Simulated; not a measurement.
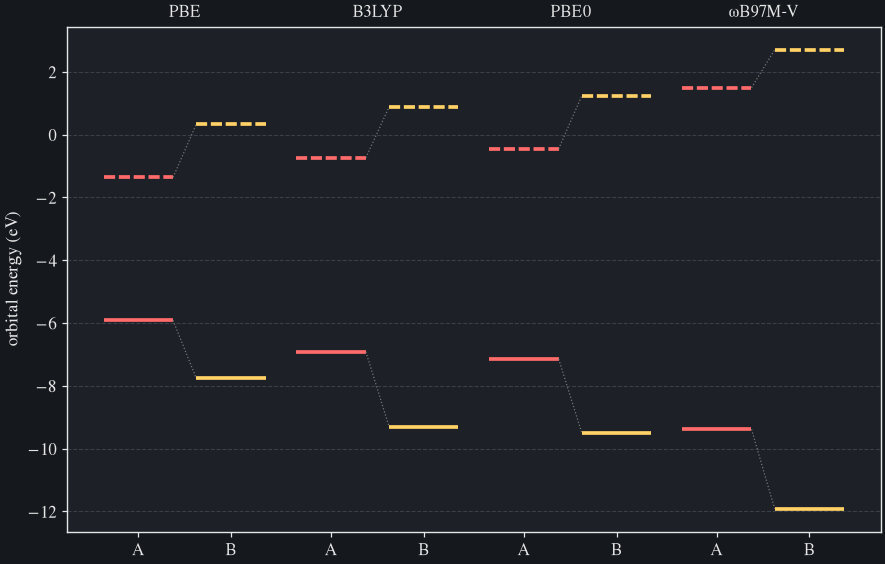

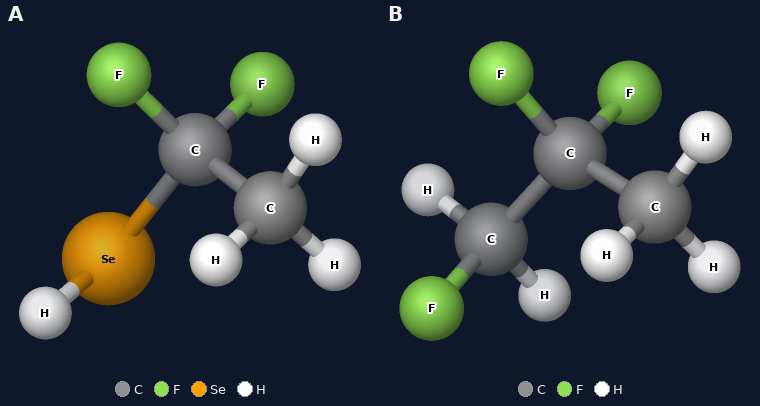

One change: A, C₂H₄F₂Se (SMILES CC(F)(F)[SeH]), becomes B, C₃H₅F₃ (SMILES CC(F)(F)CF). SeH on C is replaced by CH₂F (bound through C). HOMO (solid) and LUMO (dashed) computed in def2-TZVPP at PBE0-D4/def2-TZVP geometries, both minima by their frequencies, gas phase. Empty levels above zero depend strongly on the basis.

**What does the change do to HOMO and LUMO?**

PBE: the HOMO falls by 1.84 eV, the LUMO rises by 1.69 eV, and the separation goes from 4.56 to 8.08 eV. B3LYP: the HOMO falls by 2.38 eV, the LUMO rises by 1.61 eV, and the separation goes from 6.18 to 10.17 eV. PBE0: the HOMO falls by 2.35 eV, the LUMO rises by 1.70 eV, and the separation goes from 6.69 to 10.74 eV. ωB97M-V: the HOMO falls by 2.53 eV, the LUMO rises by 1.20 eV, and the separation goes from 10.88 to 14.61 eV.

**Do the functionals agree on the effect?**

They agree on the direction for both levels; the HOMO shift lies between −2.53 and −1.84 eV and the LUMO shift between 1.20 and 1.70 eV, while the separations themselves differ by up to 6.5 eV between functionals.

Note: one conformer of each flexible molecule.
